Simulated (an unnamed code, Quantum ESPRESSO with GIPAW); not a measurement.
# ¹⁷O NMR of Ca₅B₂Si₄O₁₆ glass, atom by atom

The model of borosilicate glass has 27 atoms (Ca₅B₂Si₄O₁₆). It was melted and quenched by classical molecular dynamics and then relaxed with PBE. Each point is one O atom, with its shielding from a GIPAW calculation (PBE, Quantum ESPRESSO) and its coupling from the field gradient by the unnamed code.

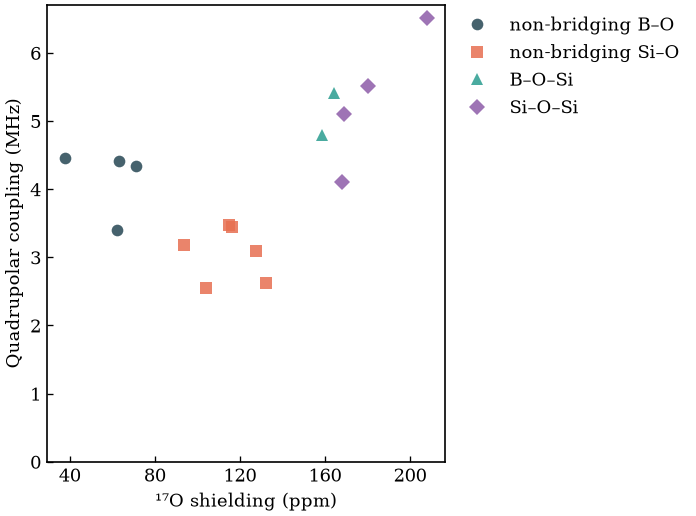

Oxygens bound to one B and not bridging average 58.5 ppm and oxygens in Si–O–Si bridges 181.3 ppm. The two don't overlap on this axis. Computed so, ¹⁷O couplings come out about 10 to 20 % above those measured in silica. The cell is small and was cooled many orders of magnitude faster than a real melt, so the shares of the kinds of atom aren't those of the real glass; how the kinds differ is what it shows.

Wall times in the study that this comes from, which may hold more runs than are used here (PBE, Ca5Si4B2O16, 27 atoms, k-mesh 2×2×2), on shared hosts:

| program | run | cutoff | hardware | wall time |
| --- | --- | --- | --- | --- |
| unnamed code | cell relaxation | 420 eV | 4 threads of Arm Neoverse V1 | 2.2 min |
| unnamed code | SCF and fields at the nuclei | 420 eV | 8 threads of Arm Neoverse V2 | 4.6 s |

Each time is that of one step. Some steps read the files of earlier runs, which need not all be listed here.

[This study's Quantum ESPRESSO runs used a patched development version (8.0dev).]
